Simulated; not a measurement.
Single-point calculation of C$_{3}$H$_{7}$I

- system: C$_{3}$H$_{7}$I
- method: RKS PBE/def2-TZVPPP

The geometry comes from this level: PBE0-D4/def2-TZVP.

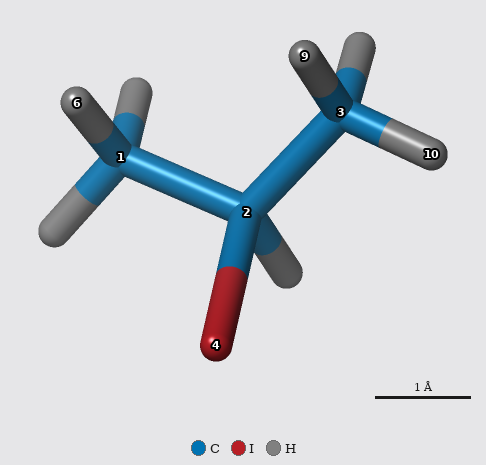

The structure as given in the input (stick view, seen at a tilt; atoms are numbered from 1 in the order of the input). Bond lengths as drawn: C–C 1.51 Å, C–H 1.09 to 1.10 Å and C–I 2.17 Å.

Input file:
```yaml
crystal:
  periodic: [false, false, false]
  atoms:
    - {symbol: C, position_ang: [0.028814, 0.879912, -0.947036]}
    - {symbol: C, position_ang: [-0.209082, -0.436791, -0.247896]}
    - {symbol: C, position_ang: [0.411533, -0.510637, 1.126325]}
    - {symbol: I, position_ang: [-2.344582, -0.801415, -0.098253]}
    - {symbol: H, position_ang: [-0.424857, 0.902585, -1.937978]}
    - {symbol: H, position_ang: [-0.373106, 1.712288, -0.365609]}
    - {symbol: H, position_ang: [1.107796, 1.035377, -1.059659]}
    - {symbol: H, position_ang: [0.122634, -1.269579, -0.867655]}
    - {symbol: H, position_ang: [0.022313, 0.275630, 1.776510]}
    - {symbol: H, position_ang: [0.229013, -1.473166, 1.604367]}
    - {symbol: H, position_ang: [1.494924, -0.371202, 1.037584]}
basis:
  gaussian: {orbitals: def2-TZVPPP, nuclear_model: gaussian}
hamiltonian: {xc: {name: PBE}}
output: {forces: true}
```

Hardware: 4 threads of Arm Neoverse V2, 23 GiB of memory available, shared host.

Launch command:
```bash
dft run in.yaml --threads 4 --pin off --events-out ev --progress --plain --max-ram 10444MiB
```

Output:
```
Error: [file] can't be read: No such file or directory (os error 2)
```

Outcome:

| quantity | value |
| --- | --- |
| outcome | refused by the program |

This input holds a deliberate fault: basis. The program refused the input: “[file] can't be read: No such file or directory (os error 2)”

Run time: the run behind this (11 atoms in its input) lasted 0.05 s of wall time on 4 threads of Arm Neoverse V2. The machine was shared with other jobs. The program was a development build.
